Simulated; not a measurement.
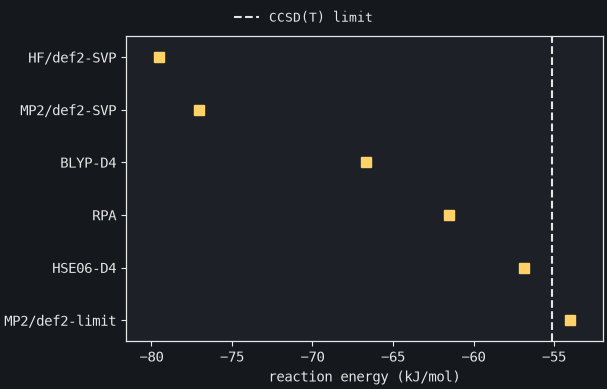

Electronic reaction energy of CH₆ClGaSi ([SiH3][CH2][GaH][Cl]) + H₂O (O) → GaH₂OCl ([OH][GaH][Cl]) + CH₆Si (C[SiH3]) (SMILES in brackets) at several levels (functionals in def2-TZVPP unless a basis is named), isolated molecules at PBE0-D4 triple-zeta geometries, minima by their frequencies, no zero-point or thermal terms. The line is frozen-core CCSD(T) at the basis limit (MP2 extrapolated from triple and quadruple zeta, plus CCSD(T) less MP2 in a smaller set). RPA holds a correlation term that converges slowly with the basis, so part of the distance to the limit is basis error. The distance of HF/def2-SVP and MP2/def2-SVP to the limit includes basis error. The limit lies 6.5 kJ/mol from CCSD(T)/def2-TZVPP, so the line itself is uncertain by a part of that.

Question: Which level comes closest to the line (CCSD(T) limit), and which misses most?

Answer: Closest MP2/def2-limit (−54.0 kJ/mol), against −55.1 kJ/mol; farthest HF/def2-SVP (−79.5 kJ/mol).

Question: Give the values.

Answer:
```csv
level,kJ/mol,less CCSD(T) limit
HF/def2-SVP,−79.5,−24.4
MP2/def2-SVP,−77.0,−21.9
BLYP-D4,−66.7,−11.6
RPA,−61.5,−6.4
HSE06-D4,−56.9,−1.7
MP2/def2-limit,−54.0,1.1
CCSD(T) limit,−55.1,0.0
```

Caveats: no scalar relativity up to krypton; outer-core shells are correlated without core-valence functions, which makes the correlated values less sure; one conformer of each flexible molecule.
